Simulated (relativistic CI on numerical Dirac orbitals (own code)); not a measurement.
```
atom Ag  Z=47  charge=3  electrons=44
nucleus A=107  rms_radius_fm=4.5454
hamiltonian dirac-coulomb  breit=on  qed=on  c_scale=1
orbitals kli  potential=per-configuration
slater_scale 0.9
correlation none
mixing on
configurations
  [Kr] 4d8
  [He] 2s2 2p5 3s2 3p6 3d10 4s2 4p6 4d9
end
absorption L2,3 T=300 lorentz=1.6 gauss=0.5
crystal_field Td 10Dq=-6000
```

Multiplet model: relativistic Dirac–Coulomb–Breit theory, one configuration a step, Slater integrals scaled by 0.9, 300 K, Voigt broadening (Lorentzian 1.6 eV, Gaussian 0.5 eV full widths), computed with a radial Dirac CI code. Dichroism is for the ground state at zero temperature, magnetised by an exchange field of 10 meV on Sz.

The L₂,₃ X-ray absorption spectrum that results, with the strongest transitions as sticks:

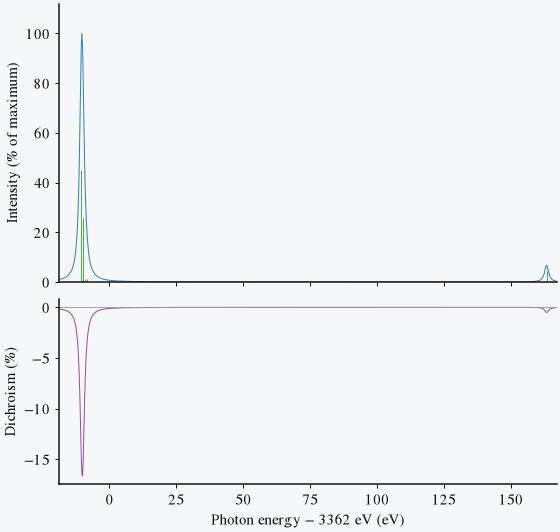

The main maxima lie at 3351.7 eV (100), heights in % of the largest; the centroid is at 3362.3 eV. The lower edge holds 0.94 of the intensity (branching ratio, edges parted at 3439 eV), and the core spin-orbit splitting of the orbitals is 178 eV. The ground state has S = 1.00. The circular dichroism (Δm = −1 less Δm = +1) is largest at 3352.0 eV, −17 % of the isotropic maximum; its integrals over the lower and upper edge are −0.052 and −0.002 of the sum over the three polarisations. The magnetised ground state has ⟨Lz⟩ = −0.21 and ⟨Sz⟩ = −0.11.

Limits of the model: free-ion energies, so absolute edge positions are off by a few eV from solids.
